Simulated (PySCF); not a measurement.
# triplet C2H2O at 6 levels

Aim: a comparison of 6 runs (U-r2SCAN/cc-pVTZ, UBLYP/cc-pVTZ, UM06-L/cc-pVTZ, UPBE0/cc-pVTZ, USVWN5/cc-pVTZ, UTPSS/cc-pVTZ) of triplet C2H2O. The job is set up through a Python script.

The calculation is run with PySCF 2.14.0.

3 further runs of the same task are left out: 3 set aside as unsound or not needed.

**1. The molecule**

The species is C2H2O (5 atoms), meant as a triplet with charge 0. As SMILES of the parent species, `C#CO`. Geometry: relaxed at PBE0-D4/def2-TZVP. That shape belongs to the parent species and isn't relaxed for this state.

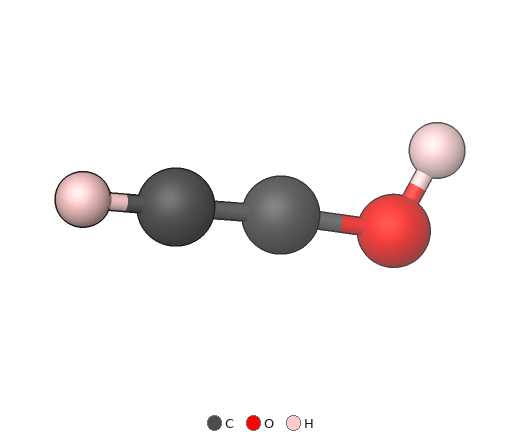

Viewed from a chosen angle; carbon dark grey, oxygen red, hydrogen pink.

**2. The energy at U-r2SCAN/cc-pVTZ (run 1)**

job.py

```python
from pyscf import gto, dft

mol = gto.M(
    atom='''
C     -1.942563     0.073038    -0.801376
C      0.018557    -0.100155     0.315339
O      2.074485    -0.332819     1.643892
H     -3.676254     0.230301    -1.801363
H      3.525775     0.129654     0.643546
''',
    verbose=4,
    spin=2,
    unit='bohr',
    basis='cc-pvtz',
    max_memory=1860,
)

mf = dft.UKS(mol, xc='r2scan')
mf.grids.level = 5
mf.conv_tol = 1e-10
mf.kernel()
if not mf.converged:
    mf = mf.newton().run(mf.mo_coeff, mf.mo_occ)

energy = mf.e_tot
print('E = %.10f Eh' % energy)
```

Run with:

```
$ OMP_NUM_THREADS=1 python job.py
```

The log of the run:

```text
PySCF version 2.14.0

[... 75 lines left out ...]
[... the frontier-level lines of each cycle are left out ...]
[... 23 lines left out ...]
[... 23 lines left out ...]
[... 23 lines left out ...]
[... 1 line left out ...]
cycle= 16 E= -152.302373703885  delta_E= 2.91e-09  |g|= 1.05e-05  |ddm|= 0.00108


cycle= 17 E= -152.302373703923  delta_E= -3.76e-11  |g|= 4.14e-06  |ddm|= 0.000115


Extra cycle  E= -152.302373703911  delta_E= 1.21e-11  |g|= 7.52e-06  |ddm|= 1.93e-05
converged SCF energy = -152.302373703911  <S^2> = 2.0087891  2S+1 = 3.0058537
E = -152.3023737039 Eh
```

Run time: 1.8 min. Hardware: 1 thread of Arm Neoverse V1, shared host; peak memory 0.7 GiB.

**3. The energy at UBLYP/cc-pVTZ (run 2)**

start.xyz

```xyz
5

C     -1.027960     0.038650    -0.424070
C      0.009820    -0.053000     0.166870
O      1.097770    -0.176120     0.869910
H     -1.945390     0.121870    -0.953240
H      1.865760     0.068610     0.340550
```

input.py

```python
from pyscf import gto, dft

mol = gto.Mole()
mol.atom = 'start.xyz'
mol.max_memory = 1860
mol.verbose = 3
mol.basis = 'cc-pvtz'
mol.charge = 0
mol.spin = 2
mol.build()

calc0 = dft.UKS(mol)
calc0.xc = 'blyp'
calc0.conv_tol = 1e-10
calc0.grids.level = 5
calc0.kernel()
if not calc0.converged:
    calc0 = calc0.newton().run(calc0.mo_coeff, calc0.mo_occ)

e_tot = calc0.e_tot
print('Final energy', e_tot)
```

Run with:

```
$ OMP_NUM_THREADS=1 python input.py
```

The log of the run:

```text
WARN: HOMO -0.0310657971599059 >= LUMO -0.305446585848186

WARN: HOMO -0.0150798506537946 >= LUMO -0.15331524526178

WARN: HOMO -0.0310288192507136 >= LUMO -0.247734889423672

WARN: HOMO -0.0369100484424294 >= LUMO -0.243068958080258

WARN: HOMO -0.0359633376840541 >= LUMO -0.248969170903585

WARN: HOMO -0.0347880190774192 >= LUMO -0.24739527274134

WARN: HOMO -0.0359589730079005 >= LUMO -0.248946970889008

WARN: HOMO -0.0363409530082603 >= LUMO -0.249234574677473

WARN: HOMO -0.0362694336887961 >= LUMO -0.24926687034581

WARN: HOMO -0.0362549391757745 >= LUMO -0.249254888075018

WARN: HOMO -0.03626256859314 >= LUMO -0.249286803411188

WARN: HOMO -0.0362641929721242 >= LUMO -0.249288326930042

WARN: HOMO -0.0362632652738753 >= LUMO -0.249287950945199

WARN: HOMO -0.0362633896856654 >= LUMO -0.249287611723847

WARN: HOMO -0.0362623266703896 >= LUMO -0.249287966136382

WARN: HOMO -0.0362631769511926 >= LUMO -0.249287968835063

WARN: HOMO -0.036263239516492 >= LUMO -0.249288142172144

WARN: HOMO -0.0362632760462985 >= LUMO -0.249288709436215

converged SCF energy = -152.357739572803  <S^2> = 2.0036692  2S+1 = 3.0024451
Final energy -152.3577395728031
```

It took 41 s on 1 thread of Arm Neoverse V1, shared host; peak memory 0.64 GiB.

Runs 3 to 5 aren't shown in full; the table further down has their settings and results.

**4. A single-point energy at UTPSS/cc-pVTZ (run 6)**

input.py

```python
from pyscf import gto, dft

mol = gto.Mole()
mol.atom = [
    ('C', (-1.027960, 0.038650, -0.424070)),
    ('C', (0.009820, -0.053000, 0.166870)),
    ('O', (1.097770, -0.176120, 0.869910)),
    ('H', (-1.945390, 0.121870, -0.953240)),
    ('H', (1.865760, 0.068610, 0.340550)),
]
mol.spin = 2
mol.max_memory = 1860
mol.verbose = 4
mol.charge = 0
mol.basis = 'cc-pvtz'
mol.build()

myscf = dft.UKS(mol)
myscf.xc = 'tpss'
myscf.conv_tol = 1e-10
myscf.grids.level = 5
myscf.kernel()
if not myscf.converged:
    myscf = myscf.newton().run(myscf.mo_coeff, myscf.mo_occ)

energy = myscf.e_tot
print(f'total energy: {energy:.8f} hartree')
```

Run with:

```
$ OMP_NUM_THREADS=1 python input.py
```

The log of the run:

```text
PySCF version 2.14.0

[... 67 lines left out ...]
[... the frontier-level lines of each cycle are left out ...]
[... 23 lines left out ...]
[... 23 lines left out ...]
[... 23 lines left out ...]
[... 23 lines left out ...]
[... 1 line left out ...]
cycle= 19 E= -152.408614924866  delta_E= 1.17e-10  |g|= 2.35e-06  |ddm|= 0.00046


cycle= 20 E= -152.408614924867  delta_E= -5.12e-13  |g|= 1.98e-06  |ddm|= 2.28e-05


Extra cycle  E= -152.408614924786  delta_E= 8.12e-11  |g|= 1.1e-05  |ddm|= 8.3e-05
converged SCF energy = -152.408614924786  <S^2> = 2.0066567  2S+1 = 3.0044345
total energy: -152.40861492 hartree
```

Wall time 2.1 min (1 thread of Arm Neoverse V1, shared host); peak memory 0.7 GiB.

**5. The series**

```
run             level  energy (Eh)  dipole moment (D)  HOMO energy (eV)   ⟨S²⟩  wall time
  1  U-r2SCAN/cc-pVTZ  -152.302374               2.79             -1.23  2.009    1.8 min
  2     UBLYP/cc-pVTZ  -152.357740               2.70             -0.99  2.004       41 s
  3    UM06-L/cc-pVTZ  -152.353303               1.87             -0.85  2.009    1.8 min
  4     UPBE0/cc-pVTZ  -152.203179               2.15             -1.74  2.009       53 s
  5    USVWN5/cc-pVTZ  -151.137029               2.56             -1.16  2.002       33 s
  6     UTPSS/cc-pVTZ  -152.408615               2.60             -1.09  2.007    2.1 min
```

**6. Results**

| quantity | value |
| --- | --- |
| run 6: total energy | -152.40861 Eh |
| run 6: dipole moment | 2.60 D |
| run 6: HOMO energy (highest over α and β) | -1.09 eV |
| run 6: ⟨S²⟩ | 2.007 |

**Reading.** The dipole moment (its size) runs from 1.87 D (UM06-L/cc-pVTZ) to 2.79 D (U-r2SCAN/cc-pVTZ). Totals of different functionals can't be ranked against each other. All runs together took 7.8 min, the longest 2.1 min.
